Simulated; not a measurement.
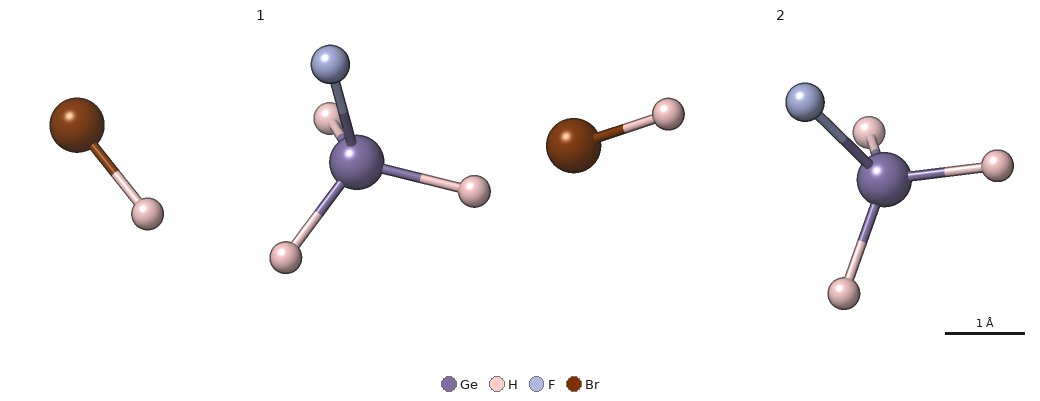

Two geometries of GeH$_{4}$BrF, drawn at one scale. One is the start of a relaxation, the other its converged end. A ball-and-stick model, seen at a tilt.

Computed with an electronic-structure code, RKS PBE-D4/def2-SVP. (no spin polarisation; force threshold 0.03 eV/Å; at most 50 steps)

### Which geometry has the lower energy?

Structure 2 is the relaxed one. The run was meant to prepare an end point of a later path (reaction) calculation, from a guessed geometry; whether the relaxed structure still is that end point isn't judged here. Over 17 accepted moves (19 points after the start) the energy falls by 7.61 kcal/mol. The largest force component goes from 1.2 to 0.016 eV/Å. The line search rejected the trial steps at points 8, 18 of the run, counted from 0. The atom that moves furthest after the best rigid fit is an H atom (1.33 Å). By element the largest moves are H 1.33 Å, F 0.78 Å, Br 0.42 Å, Ge 0.27 Å. Some distances before and after: Br–H 1.505 → 1.453 Å, F–Ge 1.757 → 1.790 Å, Ge–H 1.554 → 1.545 Å. Among the angles between lasting bonds that change: H–Ge–H 111.1° → 113.7°, H–Ge–H 110.5° → 112.9°, F–Ge–H 108.3° → 106.0°. The run took 17 s on 2 threads of Intel(R) Xeon(R) 6975P-C (Granite Rapids), on a shared host, peak memory 0.15 GiB.
